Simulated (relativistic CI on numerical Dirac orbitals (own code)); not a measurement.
```
atom Cr  Z=24  charge=2  electrons=22
nucleus A=52  rms_radius_fm=3.6452
hamiltonian dirac-coulomb  breit=on  qed=on  c_scale=1
orbitals kli  potential=per-configuration
slater_scale 0.7
correlation none
mixing on
configurations
  [Ar] 3d4
  [Ne] 3s2 3p5 3d5
end
absorption M2,3 T=300 lorentz=0.48 gauss=0.3
crystal_field D3d 10Dq=18100 Dsigma=-170 Dtau=-200
```

Multiplet model: relativistic Dirac–Coulomb–Breit theory, one configuration a step, Slater integrals scaled by 0.7, 300 K, Voigt broadening (Lorentzian 0.48 eV, Gaussian 0.3 eV full widths), computed with a radial Dirac CI code. Dichroism is for the ground state at zero temperature, magnetised by an exchange field of 10 meV on Sz.

The M₂,₃ X-ray absorption spectrum that results, with the strongest transitions as sticks:

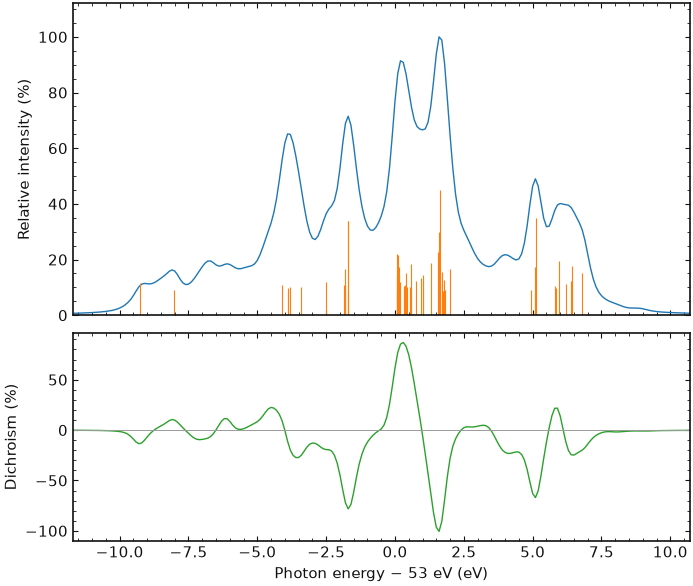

The main maxima lie at 44.9 eV (16), 46.3 eV (19), 46.9 eV (18), 49.1 eV (65), 51.3 eV (71), 53.2 eV (91), 54.6 eV (100), 57.0 eV (22), 58.1 eV (49) and 59.0 eV (40), heights in % of the largest; the centroid is at 52.9 eV. The ground state has S = 1.04. The circular dichroism (Δm = −1 less Δm = +1) is largest at 54.6 eV, −101 % of the isotropic maximum. The magnetised ground state has ⟨Lz⟩ = −0.97 and ⟨Sz⟩ = −1.00.

Known limits: free-ion energies, so absolute edge positions are off by a few eV from solids; core and valence shell share one n, so the strongest features autoionise and are far broader and can lie several eV off in experiment.
